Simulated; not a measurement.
# Run report: Si, single-point calculation

The run: single-point calculation of Si (2 atoms in the cell). Method and program: DFT, PBE, all-electron LAPW, no spin polarisation.

Some settings of this run were made unusual or wrong on purpose. Figures and captions count atoms from 1; the log counts them from 0 in places.

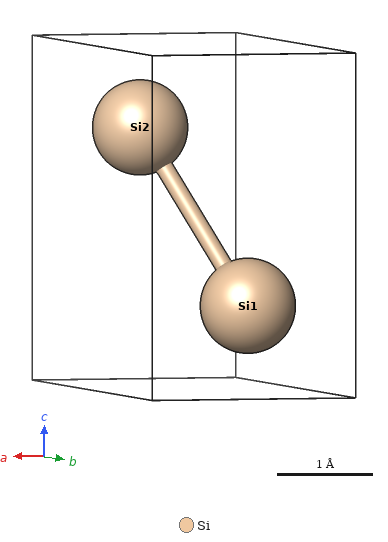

*The input geometry (ball-and-stick view of the cell of the calculation, seen at an oblique angle; atoms are numbered from 1 in the order of the input).*

Near neighbours in the crystal (not all of them lie inside the picture): Si has 12 Si at 2.15 to 2.21 Å.

Outcome:

| quantity | value |
| --- | --- |
| outcome | converged |
| space group (tolerance 0.01 Å) | P6₃/mmc (194) |
| electrons in bands (core shells apart) | 24 |
| free energy | −15742.6946 eV |
| Fermi energy | 25.958 eV |
| pressure | 268.03 GPa |
| largest force (length of the vector) | under 0.001 eV/Å |
| hardware | 1 thread of Arm Neoverse V1, 24 GiB of memory available, shared host |
| wall time | 11 s |
| peak memory | 0.31 GiB |

A setting was made wrong on purpose: a lattice far too small (`crystal.lattice`). The atoms are squeezed together and the pressure is enormous. The run converged all the same; its numbers are those of the faulty input and shouldn't be used.

Input:
```yaml
crystal:
  lattice:
    - [2.15180145, 0.0, 0.0]
    - [-1.07590073, 1.86351472, 0.0]
    - [0.0, 0.0, 3.65834858]
  atoms:
    - { symbol: Si, position: [0.3333333333, 0.6666666667, 0.25] }
    - { symbol: Si, position: [0.6666666667, 0.3333333333, 0.75] }
kpoints:
  mp_grid: { grid: [15, 15, 8] }
  band_path:
    path:
      - [0.0, 0.0, 0.0]
      - [0.5, 0.0, 0.0]
      - [0.3333333333, 0.3333333333, 0.0]
      - [0.0, 0.0, 0.0]
      - [0.0, 0.0, 0.5]
      - [0.5, 0.0, 0.5]
      - [0.3333333333, 0.3333333333, 0.5]
      - [0.0, 0.0, 0.5]
      - [0.5, 0.0, 0.5]
    npoints: 5
scf:
  occupations: { method: fermi_dirac, width: 0.05 }
  max_iter: 80
hamiltonian:
  xc: pbe
  pseudopotentials:
    kind: all_electron
    lapw: { basis_error: 0.001 }
    relativity: none
output:
  forces: true
  stress: true
  eigenvalues: true
```

Run as:
```bash
dft run input.yaml --threads 1 --pin off --max-ram 2048MiB --backend cpu --events-out ev --progress --plain --runs-dir out
```

Output:
```
LAPW: plane waves up to 8.666 Å⁻¹, error target 1.0e-3 eV per atom; Si in spheres of 1.076 Å, 12 of its electrons in bands, Dirac shells [] (how accurate: hamiltonian.pseudopotentials.lapw.basis_error, Limitations)
Engine: dft, aarch64-unknown-linux-gnu
Pseudopotentials: kind: all_electron
Pseudopotential: Si, LAPW, valence charge 12, lapw/all_electron/none/Si, Schrödinger's equation, point nucleus
Functional definition: PBE
  parameter kappa = 0.804
  parameter beta = 0.06672455060314922
  exchange = pbe_x(kappa = kappa, mu = beta*pi^2/3)
  correlation = pbe_c(beta = beta)
Crystal: 2 atoms, lattice volume = 14.670 Å³
Basis set: ecut = 286.1333369572672 eV, 149 PW (Γ), exchange–correlation at level 2
Bands: 16, of which v1, the nominal top of the filled ones, is band 12 counted from 1 (11 counted from 0)
Symmetry: 24 space group operations
Space group: P63/mmc (ITA 194), of the structure as read, at distance tolerance 2.4e-5 Å
k-points: 135 of 1800
Non-local potential: Si, projectors of the file, none
Initial density: superposition of atomic densities (chi_scale 0.1, normalization cell)
Initial wavefunctions: plane waves of lowest kinetic energy (no species holds an atomic orbital)
Functional: x = pbe(κ = 0.804, μ = 0.2195149727645171), c = pbe(β = 0.06672455060314922)
iter 1 solved again at ethr=2.06e-4 eV; its pass at ethr=1.00e-1 eV (dr2=4.94e-2 eV) is discarded
SCF iter   1: F=—  HF=-15742.798893 eV  |F-HF|=—  |Δ(HF+E_count)|=         —  Δρ=2.92e-2  dr2=4.98e-2  ethr=2.06e-4  ⟨swp⟩=3.1  Hψ=15933  notcnv=0
preconditioner: auto → none  [metal: Δε(μ)=0.006 eV  Ē_g=15.888 eV  σ=0.050 eV  W_gap=0.03  n_scr=2 (ndim 8)  ℏωp=27.4 eV  f_vac=0.000  D(μ)=0.55/eV (n_scr^D=2)  sad-step TF]
SCF iter   2: F=—  HF=-15742.717420 eV  |F-HF|=—  |Δ(HF+E_count)|=   8.15e-2  Δρ=1.74e-2  dr2=2.00e-2  ethr=2.06e-4  ⟨swp⟩=2.0  Hψ=5959  notcnv=0  defer=1
iter 3 solved again at ethr=9.58e-7 eV; its pass at ethr=8.31e-5 eV (dr2=2.30e-4 eV) is discarded
SCF iter   3: F=—  HF=-15742.694647 eV  |F-HF|=—  |Δ(HF+E_count)|=   2.28e-2  Δρ=1.86e-3  dr2=2.30e-4  ethr=9.58e-7  ⟨swp⟩=2.5  Hψ=10373  notcnv=0
SCF iter   4: F=—  HF=-15742.694617 eV  |F-HF|=—  |Δ(HF+E_count)|=         —  Δρ=3.51e-4  dr2=7.69e-6  ethr=9.57e-7  ⟨swp⟩=2.0  Hψ=5433  notcnv=0
the basis was enlarged: its passes take 37.6 KiB over the memory plan, 1 of 1 planned eigensolver slots
SCF iter   5: F=-15742.694618 eV  HF=-15742.694618 eV  |F-HF|=9.74e-9  |Δ(HF+E_count)|=   8.28e-7  Δρ=1.78e-5  dr2=1.85e-8  ethr=3.20e-8  ⟨swp⟩=2.0  Hψ=5433  notcnv=0
SCF 1 converged in 5 iterations: F = -15742.694618 eV  dr2 = 1.85e-8
NSCF: frozen V_eff on 41 k-points
SCF converged after 5 iterations
Free energy (F): -15742.694618 eV
Harris-Foulkes:  -15742.694618 eV  (|F-HF|=9.74e-9)
Internal energy: -15742.690104 eV  (E = F + TS)
E sigma→0 (E₀):  -15742.692361 eV
Entropy (-TS):   -0.004513 eV (-2.257 meV/atom)
Fermi energy:    25.957938 eV
--- Per-component energies (eV) ---
  E_band       = -1062.165644
  E_kinetic    = 15789.633304
  E_xc         = -1151.385874
  E_electrostatic = -30380.937535  (all electrons and nuclei)
  E_smearing   = -0.004513  (= −TS)
  E_closure    = 0.000000  (closes the sum)
  E_atoms      = -15739.215622  (free atoms, spherical and without spin; not in F)
  Σ components = -15742.694618   (vs F -15742.694618, Δ=0.00e0)
  Basis errors (estimates in eV, not in F): energy 3.5e-4 per atom: plane waves 3.0e-4 (1.5e-4 summed), levels above the bands 2.6e-57, relativity 0.0e0, radial functions 4.7e-5, core shells 2.2e-14; eigenvalues (radial functions only) 1.6e-6; not estimated: angular momenta, meshes, grids; target (lapw.basis_error) 1.0e-3; muffin-tin radii Si 1.076 Å
--- Forces (eV/Å), atoms counted from 1 ---
  atom   1  Si    -0.00000000     0.00000000     0.00000000
  atom   2  Si    -0.00000000    -0.00000000    -0.00000000
  max |Σ_I F_I| component: 2.78e-17 eV/Å
--- Stress (GPa, compression-positive) ---
      272.536438       0.000000       0.000000
        0.000000     272.536438      -0.000000
        0.000000      -0.000000     259.029082
  P = ⅓ Tr σ = 268.0340 GPa (2680.340 kbar)
--- Band table (eV; the first three rows and the last of 135) ---
  k-point 0: bands = ["-107.5740", "-107.5432", "-64.3273", "-64.1916", "-64.1888", "-64.1888", "-64.1716", "-64.1716", "4.1914", "13.7633", "15.3531", "39.4972", "40.0734", "40.0734", "41.3392", "41.3392"]
  k-point 1: bands = ["-107.5729", "-107.5443", "-64.3221", "-64.1968", "-64.1881", "-64.1881", "-64.1722", "-64.1722", "4.3590", "12.0750", "17.3181", "37.5726", "40.1593", "40.1593", "41.3510", "41.3510"]
  k-point 2: bands = ["-107.5695", "-107.5477", "-64.3075", "-64.2116", "-64.1862", "-64.1862", "-64.1741", "-64.1741", "4.8602", "10.0616", "20.1617", "34.0264", "40.4009", "40.4009", "41.3606", "41.3606"]
  k-point 134: bands = ["-107.5257", "-107.5257", "-64.2974", "-64.2974", "-64.2738", "-64.2738", "-64.2166", "-64.2166", "18.1814", "18.1814", "19.0810", "19.0810", "22.7585", "22.7585", "38.9213", "38.9213"]
```
